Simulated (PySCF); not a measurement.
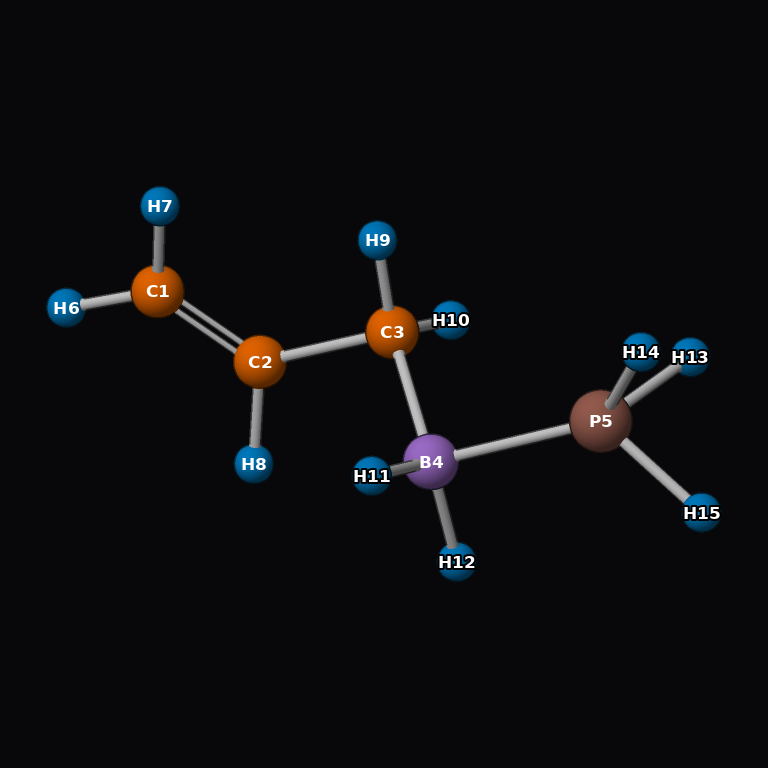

The questions are on isotropic NMR shieldings of the C atoms. Geometry: a frame of a GFN2-xTB molecular-dynamics simulation, not a minimum. Method: GIAO PBE0/pcSseg-1 NMR shielding, non-relativistic, gas phase (PySCF 2.14.0).

Give the isotropic NMR shieldings of the C atoms atom by atom.

```json
{"atom": "C1", "σ (ppm)": "73.1"}
{"atom": "C2", "σ (ppm)": "30.6"}
{"atom": "C3", "σ (ppm)": "153.3"}
```

Timing: the PBE0/pcSseg-1 NMR shielding run behind this (15 atoms in its input) took 51 s on one thread (processor not recorded).
